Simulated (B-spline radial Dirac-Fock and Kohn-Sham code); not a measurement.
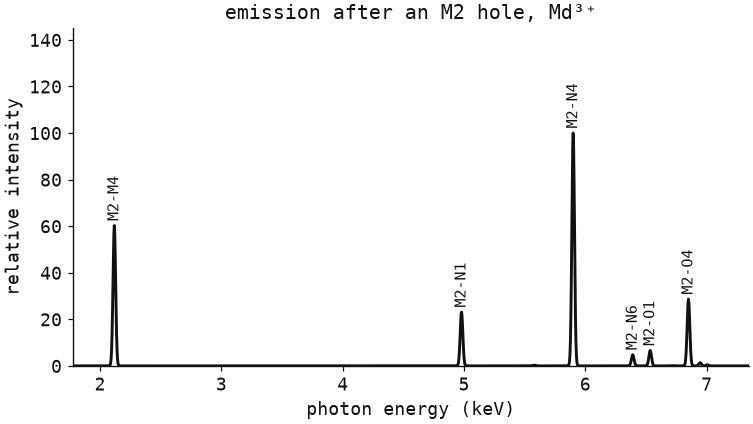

**Figure.** X-ray emission lines that fill an M2 (3p1/2) hole, broadened by a Gaussian of 25 eV full width. Multiplet splitting by the open shell is left out. Species: mendelevium in charge state +3 (Md³⁺) in the configuration [Rn] 5f12, inside a Watson sphere of charge −3 and radius 2.4 Å that stands in for a crystal. The calculation used independent-particle rates on relativistic LDA orbitals of the hole state (multipoles to L = 3), energies from Dirac–Fock ΔSCF (a B-spline radial code). Widths ruled by Coster–Kronig decay come out up to twice the measured ones in this model.

The strongest line is M2-N4 at 5.8992 keV with 44.3 % of the photons, then M2-M4 at 2.1174 keV (27 %), M2-O4 at 6.8493 keV (13 %), M2-N1 at 4.9790 keV (10 %), M2-O1 at 6.5339 keV (2.9 %). The hole has a width of 16.9 eV and a fluorescence yield of 0.0129.
